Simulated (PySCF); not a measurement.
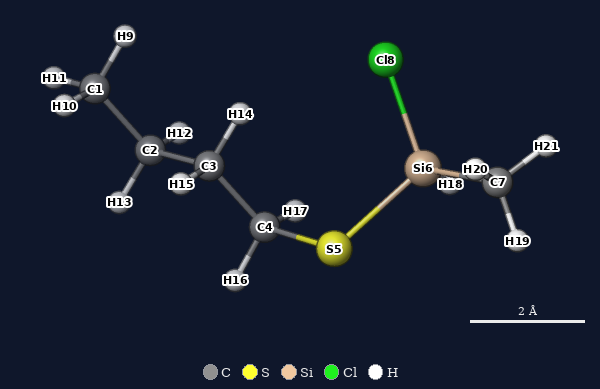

**Figure 1.** The starting structure (ball-and-stick view, seen at a tilt; atoms are numbered from 1 in the order of the input). Bond lengths as drawn: Cl–Si 2.03 Å, C–C 1.52 to 1.53 Å, C–H 1.08 to 1.09 Å, C–S 1.83 Å, C–Si 1.89 Å, H–Si 1.46 Å and S–Si 2.15 Å.

# Geometry relaxation, with input and output: C5H13ClSSi

The run: geometry relaxation of C5H13ClSSi. Method and program: PBE0-D3(BJ)/def2-SVP geometry optimisation from a GFN2-xTB Hessian, gas phase (PySCF 2.14.0).

### The input
```
{"job": {"kind": "geom", "xc": "PBE0", "basis": "def2-SVP", "d3": "d3bj", "grid": 1, "maxiter": 40}, "charge": 0, "multiplicity": 1}
C     -3.518182     0.175388    -0.338395
C     -2.440345    -0.448115     0.539245
C     -1.118625     0.309270     0.424638
C     -0.045379    -0.320075     1.295318
S      1.537631     0.599275     1.212230
Si     2.518811    -0.326290    -0.461842
C      4.154043     0.589086    -0.697791
Cl     1.416058    -0.227285    -2.161362
H     -3.207003     0.174493    -1.380580
H     -3.705942     1.203702    -0.038159
H     -4.447945    -0.382452    -0.255664
H     -2.285860    -1.488234     0.242375
H     -2.770155    -0.445625     1.580692
H     -0.791270     0.310591    -0.616539
H     -1.260811     1.347571     0.731453
H     -0.333185    -0.291283     2.345975
H      0.146512    -1.353776     1.009454
H      2.669258    -1.743116    -0.142951
H      4.746851     0.564488     0.210321
H      3.989004     1.632094    -0.954817
H      4.737614     0.137239    -1.493757
```

The first line tells a small driver script what to run in PySCF; the rest is the geometry in Å.

Command:
```bash
OMP_NUM_THREADS=1 python <driver script> task.json out
```

### The program's output
```
step      E/eV     max force
  0    -36604.78372   1.6330
  1    -36604.89417   0.2710
  2    -36604.89710   0.2149
  3    -36604.89610   0.1642
  4    -36604.89945   0.0477
  5    -36604.89879   0.1160
  6    -36604.89977   0.1033
  7    -36604.89942   0.0568
  8    -36604.89992   0.0145
```

### Trajectory as extended XYZ (Å, eV, eV/Å), 9 frames, from step=0 to step=8
```
21
Properties=species:S:1:pos:R:3:forces:R:3 step=0 energy=-36604.78372
C    -3.5182    0.1754   -0.3384    0.3630  -0.3900   0.4380
C    -2.4403   -0.4481    0.5392    0.0920   0.6640  -0.4770
C    -1.1186    0.3093    0.4246   -0.2430  -0.6820   0.4430
C    -0.0454   -0.3201    1.2953    0.2220   0.5610  -0.4990
S     1.5376    0.5993    1.2122    0.2780   0.0870  -0.1970
Si    2.5188   -0.3263   -0.4618    0.6970   0.8920   1.1770
C     4.1540    0.5891   -0.6978   -0.7310  -0.4010   0.0540
Cl    1.4161   -0.2273   -2.1614   -0.5270   0.0610  -0.9340
H    -3.2070    0.1745   -1.3806    0.0680   0.0360  -0.4660
H    -3.7059    1.2037   -0.0382   -0.1290   0.4550   0.0700
H    -4.4479   -0.3825   -0.2557   -0.4410  -0.1600  -0.0380
H    -2.2859   -1.4882    0.2424    0.0390  -0.3840  -0.0060
H    -2.7702   -0.4456    1.5807   -0.1050  -0.1100   0.3710
H    -0.7913    0.3106   -0.6165    0.1190   0.0890  -0.2900
H    -1.2608    1.3476    0.7315   -0.0120   0.3680   0.0220
H    -0.3332   -0.2913    2.3460   -0.0720  -0.1120   0.3580
H     0.1465   -1.3538    1.0095   -0.0380  -0.4470   0.0090
H     2.6693   -1.7431   -0.1430    0.1280  -0.6020  -0.0200
H     4.7469    0.5645    0.2103    0.2520  -0.0880   0.5230
H     3.9890    1.6321   -0.9548   -0.2060   0.4320  -0.1250
H     4.7376    0.1372   -1.4938    0.2440  -0.2690  -0.4140
21
Properties=species:S:1:pos:R:3:forces:R:3 step=1 energy=-36604.89417
C    -3.5607    0.1330   -0.3085    0.0960  -0.0690   0.0700
C    -2.4463   -0.4557    0.5421    0.0110   0.1140  -0.0630
C    -1.1426    0.3221    0.4130   -0.0180  -0.1140   0.0670
C    -0.0273   -0.2636    1.2608   -0.0080   0.1090  -0.0770
S     1.5306    0.7002    1.1582    0.1020  -0.0390  -0.0540
Si    2.5310   -0.2789   -0.4470    0.1350   0.2340  -0.0220
C     4.2023    0.5407   -0.6581   -0.2100  -0.0730   0.0640
Cl    1.4734   -0.1141   -2.2414    0.0210   0.0310   0.0190
H    -3.2825    0.1370   -1.3715    0.0010   0.0070  -0.0930
H    -3.7712    1.1712   -0.0178   -0.0380   0.0990   0.0150
H    -4.4906   -0.4403   -0.2057   -0.1020  -0.0440  -0.0040
H    -2.2740   -1.5046    0.2506    0.0080  -0.0740   0.0090
H    -2.7583   -0.4757    1.5995   -0.0110  -0.0350   0.0600
H    -0.8237    0.3391   -0.6399    0.0200   0.0290  -0.0570
H    -1.3023    1.3709    0.7087   -0.0040   0.0710  -0.0080
H    -0.2991   -0.2548    2.3262    0.0070  -0.0310   0.0490
H     0.1775   -1.3085    0.9866    0.0050  -0.0910   0.0080
H     2.6121   -1.7410   -0.1969    0.0080  -0.0780   0.0420
H     4.7990    0.4612    0.2602    0.0110  -0.0390   0.1100
H     4.0787    1.6060   -0.8941   -0.0540   0.0720  -0.0250
H     4.7651    0.0729   -1.4751    0.0180  -0.0790  -0.1120
21
Properties=species:S:1:pos:R:3:forces:R:3 step=2 energy=-36604.89710
C    -3.5647    0.0975   -0.3090   -0.0130   0.0340   0.0020
C    -2.4402   -0.4529    0.5551   -0.0030  -0.0420  -0.0240
C    -1.1395    0.3260    0.4039   -0.0040   0.0320   0.0060
C    -0.0190   -0.2390    1.2595   -0.0120  -0.0360  -0.0030
S     1.5414    0.7211    1.1530   -0.0170   0.0070   0.0130
Si    2.5117   -0.2402   -0.4705    0.0910  -0.0240  -0.0770
C     4.2133    0.5122   -0.6400    0.0320   0.0420   0.0830
Cl    1.4833    0.0316   -2.2755    0.0740  -0.0250   0.1250
H    -3.2974    0.0701   -1.3783    0.0010  -0.0060   0.0330
H    -3.7857    1.1478   -0.0541    0.0020  -0.0470  -0.0070
H    -4.4940   -0.4801   -0.1824    0.0260   0.0190  -0.0010
H    -2.2616   -1.5134    0.2975   -0.0020   0.0380   0.0100
H    -2.7488   -0.4502    1.6159   -0.0030   0.0020  -0.0060
H    -0.8247    0.3267   -0.6526    0.0020   0.0000   0.0030
H    -1.3004    1.3844    0.6752    0.0030  -0.0280  -0.0090
H    -0.2894   -0.2204    2.3270   -0.0010   0.0030  -0.0060
H     0.1872   -1.2926    1.0055    0.0030   0.0290   0.0040
H     2.5305   -1.7201   -0.2456   -0.0110   0.1130  -0.0430
H     4.8105    0.3575    0.2791   -0.1460   0.0150  -0.1570
H     4.1306    1.5986   -0.8265    0.0120  -0.1690   0.0180
H     4.7482    0.0523   -1.4872   -0.0340   0.0430   0.0360
21
Properties=species:S:1:pos:R:3:forces:R:3 step=3 energy=-36604.89610
C    -3.5644    0.1158   -0.3040   -0.0560   0.0370  -0.0550
C    -2.4385   -0.4500    0.5461   -0.0110  -0.0730   0.0590
C    -1.1359    0.3271    0.4079    0.0120   0.0740  -0.0660
C    -0.0167   -0.2584    1.2499    0.0040  -0.0710   0.0820
S     1.5483    0.6978    1.1679   -0.0580   0.0530   0.0430
Si    2.5247   -0.2501   -0.4563   -0.0440  -0.1290  -0.0300
C     4.1999    0.5234   -0.6464    0.0860  -0.0160  -0.1390
Cl    1.4828   -0.0071   -2.2467   -0.0180  -0.0040  -0.0230
H    -3.3004    0.1062   -1.3753   -0.0050  -0.0040   0.0570
H    -3.7870    1.1617   -0.0321    0.0190  -0.0490  -0.0020
H    -4.4954   -0.4624   -0.1861    0.0570   0.0210   0.0020
H    -2.2617   -1.5065    0.2719   -0.0070   0.0350  -0.0060
H    -2.7455   -0.4674    1.6086    0.0120   0.0130  -0.0440
H    -0.8212    0.3485   -0.6498   -0.0150  -0.0150   0.0420
H    -1.2929    1.3813    0.6971    0.0040  -0.0320   0.0080
H    -0.2873   -0.2643    2.3188    0.0040   0.0110  -0.0490
H     0.1870   -1.3077    0.9754   -0.0040   0.0400  -0.0080
H     2.5700   -1.7247   -0.2261   -0.0110   0.0390  -0.0220
H     4.7529    0.4742    0.3010    0.0690   0.0050   0.0580
H     4.0929    1.5763   -0.9447    0.0120   0.0330   0.0250
H     4.7798    0.0031   -1.4273   -0.0510   0.0300   0.0690
21
Properties=species:S:1:pos:R:3:forces:R:3 step=4 energy=-36604.89945
C    -3.5723    0.1113   -0.2982    0.0120  -0.0180  -0.0050
C    -2.4399   -0.4581    0.5424   -0.0110   0.0220   0.0180
C    -1.1433    0.3299    0.4008    0.0090  -0.0090   0.0050
C    -0.0191   -0.2412    1.2479   -0.0080   0.0120  -0.0060
S     1.5359    0.7306    1.1480    0.0110  -0.0230  -0.0040
Si    2.5274   -0.2498   -0.4553   -0.0030   0.0200   0.0340
C     4.2125    0.5157   -0.6438   -0.0180  -0.0060   0.0180
Cl    1.4933   -0.0333   -2.2526   -0.0160   0.0160  -0.0420
H    -3.3084    0.1158   -1.3677   -0.0060   0.0000  -0.0010
H    -3.7991    1.1503   -0.0118    0.0020   0.0110   0.0060
H    -4.4971   -0.4744   -0.1845    0.0030  -0.0040   0.0000
H    -2.2591   -1.5095    0.2580    0.0010  -0.0110  -0.0060
H    -2.7416   -0.4822    1.6053    0.0080   0.0000  -0.0130
H    -0.8281    0.3462   -0.6554   -0.0030  -0.0010   0.0010
H    -1.3094    1.3828    0.6860   -0.0010  -0.0010   0.0040
H    -0.2885   -0.2367    2.3155    0.0010  -0.0010   0.0010
H     0.1927   -1.2894    0.9805    0.0010   0.0000  -0.0020
H     2.5652   -1.7183   -0.2091   -0.0030  -0.0210   0.0090
H     4.7960    0.4037    0.2821    0.0060  -0.0100   0.0150
H     4.1143    1.5870   -0.8698    0.0040   0.0380  -0.0080
H     4.7595    0.0365   -1.4685    0.0120  -0.0130  -0.0220
21
Properties=species:S:1:pos:R:3:forces:R:3 step=5 energy=-36604.89879
C    -3.5633    0.0914   -0.3066    0.0200  -0.0020   0.0400
C    -2.4368   -0.4590    0.5542    0.0110   0.0190  -0.0450
C    -1.1411    0.3295    0.4062   -0.0080  -0.0300   0.0330
C    -0.0187   -0.2312    1.2624   -0.0070   0.0210  -0.0440
S     1.5380    0.7350    1.1514    0.0160  -0.0190  -0.0120
Si    2.5056   -0.2278   -0.4766    0.0540   0.0010  -0.0610
C     4.2169    0.5014   -0.6384   -0.0850   0.0200   0.0450
Cl    1.4862    0.0610   -2.2824    0.0570  -0.0140   0.1000
H    -3.2921    0.0747   -1.3732    0.0060   0.0010  -0.0320
H    -3.7920    1.1357   -0.0415   -0.0090   0.0080  -0.0030
H    -4.4868   -0.4938   -0.1876   -0.0220  -0.0070   0.0020
H    -2.2521   -1.5154    0.2902    0.0040  -0.0020   0.0050
H    -2.7452   -0.4622    1.6139   -0.0100  -0.0070   0.0300
H    -0.8250    0.3330   -0.6491    0.0070   0.0080  -0.0200
H    -1.3092    1.3849    0.6800   -0.0010   0.0080  -0.0060
H    -0.2888   -0.2109    2.3290   -0.0020  -0.0040   0.0220
H     0.1921   -1.2826    1.0082    0.0040  -0.0090   0.0040
H     2.5023   -1.7077   -0.2655   -0.0020   0.0780  -0.0100
H     4.7909    0.3639    0.2922   -0.0440  -0.0040  -0.0300
H     4.1496    1.5800   -0.8545    0.0010  -0.0580   0.0130
H     4.7605    0.0169   -1.4623    0.0080  -0.0090  -0.0330
21
Properties=species:S:1:pos:R:3:forces:R:3 step=6 energy=-36604.89977
C    -3.5630    0.0958   -0.3089   -0.0050   0.0120   0.0080
C    -2.4366   -0.4547    0.5513    0.0070  -0.0140  -0.0160
C    -1.1394    0.3309    0.4045   -0.0050   0.0040  -0.0020
C    -0.0190   -0.2341    1.2595    0.0040  -0.0090   0.0010
S     1.5406    0.7281    1.1571   -0.0020   0.0080   0.0000
Si    2.5127   -0.2361   -0.4655    0.0050  -0.0040  -0.0130
C     4.2095    0.5074   -0.6425    0.0590   0.0290   0.0430
Cl    1.4858    0.0247   -2.2649    0.0060   0.0060   0.0170
H    -3.2945    0.0762   -1.3771    0.0040   0.0000  -0.0010
H    -3.7902    1.1417   -0.0464   -0.0020  -0.0100  -0.0040
H    -4.4882   -0.4875   -0.1870   -0.0010   0.0030   0.0010
H    -2.2529   -1.5118    0.2878    0.0000   0.0090   0.0040
H    -2.7450   -0.4586    1.6116   -0.0050  -0.0020   0.0100
H    -0.8231    0.3366   -0.6513    0.0020   0.0010  -0.0010
H    -1.3051    1.3867    0.6796    0.0000  -0.0020  -0.0010
H    -0.2907   -0.2184    2.3263   -0.0010  -0.0020   0.0030
H     0.1904   -1.2855    1.0025   -0.0010   0.0000   0.0020
H     2.5287   -1.7100   -0.2414   -0.0030   0.0050  -0.0040
H     4.8023    0.3491    0.2750   -0.0580   0.0090  -0.0850
H     4.1311    1.5913   -0.8285    0.0110  -0.0730   0.0060
H     4.7378    0.0452   -1.4918   -0.0130   0.0290   0.0340
21
Properties=species:S:1:pos:R:3:forces:R:3 step=7 energy=-36604.89942
C    -3.5702    0.0988   -0.2998   -0.0050  -0.0060  -0.0220
C    -2.4371   -0.4575    0.5481   -0.0100  -0.0020   0.0250
C    -1.1415    0.3304    0.4001    0.0070   0.0130  -0.0090
C    -0.0174   -0.2347    1.2509   -0.0050  -0.0090   0.0120
S     1.5395    0.7330    1.1499   -0.0050  -0.0040   0.0080
Si    2.5177   -0.2352   -0.4670   -0.0110  -0.0040   0.0110
C     4.2150    0.5055   -0.6385   -0.0260  -0.0190  -0.0270
Cl    1.4925    0.0280   -2.2646   -0.0040   0.0000  -0.0190
H    -3.3080    0.0887   -1.3704   -0.0050  -0.0010   0.0210
H    -3.7982    1.1420   -0.0281    0.0040  -0.0030   0.0040
H    -4.4946   -0.4866   -0.1772    0.0170   0.0060  -0.0010
H    -2.2538   -1.5122    0.2759   -0.0010   0.0000  -0.0050
H    -2.7397   -0.4712    1.6111    0.0070   0.0040  -0.0200
H    -0.8272    0.3402   -0.6567   -0.0040  -0.0030   0.0090
H    -1.3081    1.3855    0.6779    0.0000  -0.0090   0.0030
H    -0.2876   -0.2243    2.3187    0.0010   0.0020  -0.0100
H     0.1943   -1.2850    0.9905    0.0000   0.0090  -0.0030
H     2.5305   -1.7082   -0.2396   -0.0040  -0.0040  -0.0040
H     4.7863    0.3807    0.2919    0.0320  -0.0090   0.0460
H     4.1361    1.5782   -0.8634    0.0020   0.0520  -0.0010
H     4.7626    0.0208   -1.4599    0.0090  -0.0150  -0.0170
21
Properties=species:S:1:pos:R:3:forces:R:3 step=8 energy=-36604.89992
C    -3.5663    0.0921   -0.3043    0.0000   0.0010   0.0000
C    -2.4359   -0.4576    0.5513   -0.0020   0.0000   0.0020
C    -1.1408    0.3312    0.4022    0.0020   0.0020   0.0010
C    -0.0178   -0.2299    1.2570   -0.0030  -0.0030  -0.0010
S     1.5397    0.7359    1.1521    0.0000  -0.0030   0.0010
Si    2.5109   -0.2289   -0.4713    0.0060  -0.0070  -0.0050
C     4.2149    0.5012   -0.6386   -0.0090   0.0080   0.0070
Cl    1.4893    0.0484   -2.2706    0.0070   0.0010   0.0070
H    -3.2999    0.0762   -1.3732   -0.0010   0.0000   0.0020
H    -3.7965    1.1364   -0.0389    0.0010  -0.0030   0.0000
H    -4.4897   -0.4940   -0.1818    0.0030   0.0010   0.0000
H    -2.2505   -1.5137    0.2860    0.0000   0.0020  -0.0010
H    -2.7415   -0.4643    1.6129    0.0010   0.0000  -0.0030
H    -0.8253    0.3366   -0.6540   -0.0010   0.0000   0.0020
H    -1.3088    1.3870    0.6758    0.0000  -0.0040   0.0000
H    -0.2887   -0.2134    2.3242    0.0000   0.0000  -0.0010
H     0.1938   -1.2813    1.0017    0.0000   0.0040   0.0000
H     2.5135   -1.7042   -0.2529   -0.0020   0.0140  -0.0030
H     4.7923    0.3531    0.2870   -0.0080  -0.0020  -0.0080
H     4.1458    1.5807   -0.8425    0.0040  -0.0100   0.0050
H     4.7525    0.0254   -1.4724    0.0010   0.0000  -0.0040
```

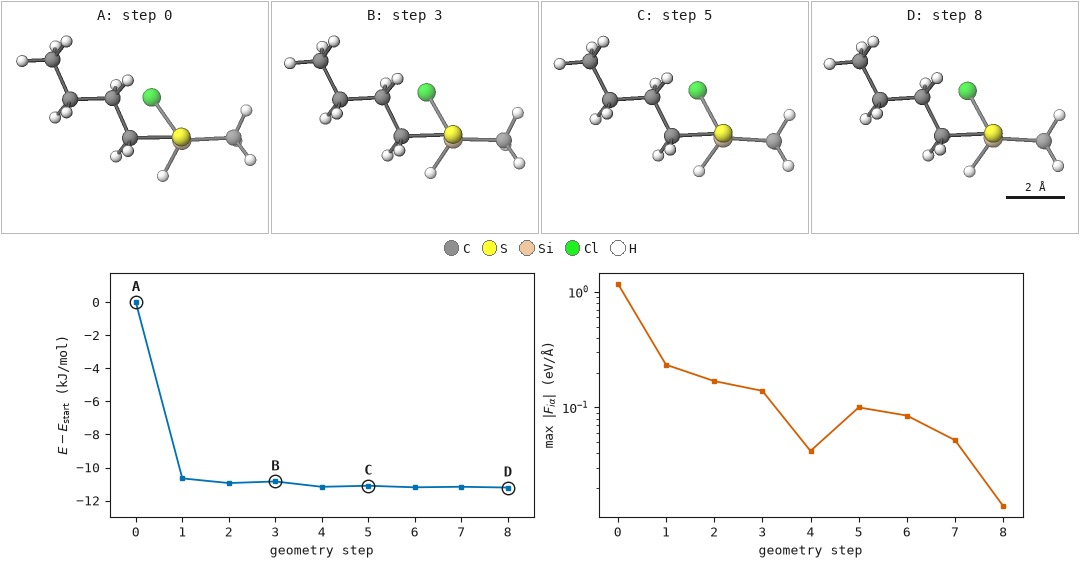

**Figure 2.** Frames of the relaxation (ball-and-stick view, seen at a tilt) above the curves, on which the letters mark them (steps are counted from 0).

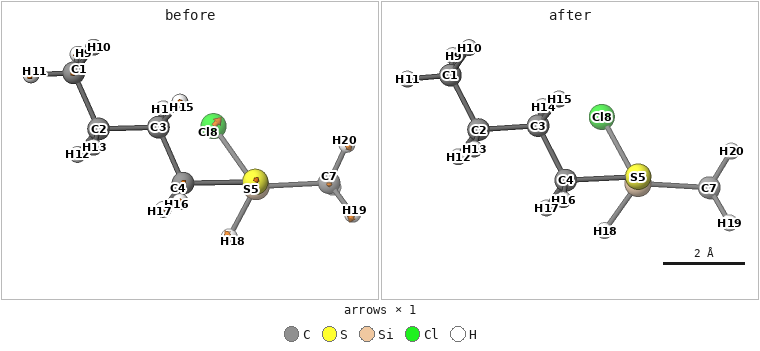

**Figure 3.** Before (left) and after (right) the relaxation, at one scale (ball-and-stick view, seen at a tilt). The orange arrows give the displacements, at true length. Over 8 geometry steps the energy falls by 11.2 kJ/mol. The largest force component goes from 1.2 to 0.014 eV/Å. The atom that moves furthest after the best rigid fit is Cl8 (0.31 Å). Largest moves by element: Cl 0.31 Å, H 0.23 Å, S 0.15 Å, C 0.12 Å, Si 0.10 Å. Distances before and after: Si6–Cl8 2.028 → 2.088 Å, Si6–H18 1.460 → 1.491 Å, Si6–C7 1.889 → 1.861 Å, S5–Si6 2.150 → 2.124 Å. Among the angles that change: S5–Si6–H18 107.1° → 109.8°, H16–C4–H17 108.9° → 106.6°. (Atoms are counted from 1 in the order of the input.)

### Key numbers

- outcome: converged
- total energy: −1345.205271 hartree
- hardware: 1 CPU thread, shared host
- wall time: 3 min
- peak memory: 0.82 GiB

Hardware used: one thread of Arm Neoverse V1. The machine was shared with other jobs.
